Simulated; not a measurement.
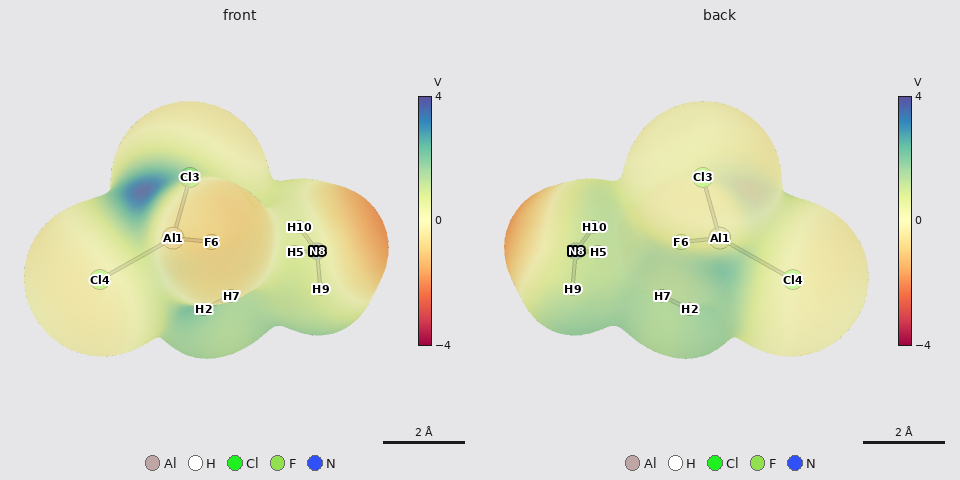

Figure 1: AlCl$_{2}$F···H$_{2}$···NH$_{3}$. The molecular electrostatic potential painted on the density surface at 0.002 e/bohr³, seen from the front and from behind; the colour scale runs from red (negative) to blue (positive).

These are results of RKS B3LYP-D4/def2-SVP, not measurements.

```xyz
10

Al   -0.7700    0.5787   -1.3017
H    -1.2482   -1.0830    0.0006
Cl    0.9614   -0.0903   -2.2645
Cl   -2.6668    0.2133   -2.0956
H     0.8145    0.7479    1.3316
F    -0.6005    1.7349   -0.1168
H    -0.6002   -0.8646    0.3608
N     1.4265   -0.0496    1.4932
H     0.9240   -0.7805    1.9919
H     1.7594   -0.4069    0.6004
```

**Which sites attract a positive test charge, and which a negative one?**

A positive charge is drawn to the negative regions and a negative charge to the positive ones. The most negative region (about −1.8 V, or −42 kcal/mol for a unit charge) lies over N8, the most positive (about +3.3 V, or +76 kcal/mol for a unit charge) over Al1. N8 is a likely acceptor of a hydrogen bond.

Timing: the B3LYP-D4/def2-SVP relaxation behind this (10 atoms in its input) took 55 s on 2 threads of Intel Xeon Platinum 8488C (Sapphire Rapids), with a peak memory of 0.26 GiB. The host was shared, so the time is rough. The program was a development build.
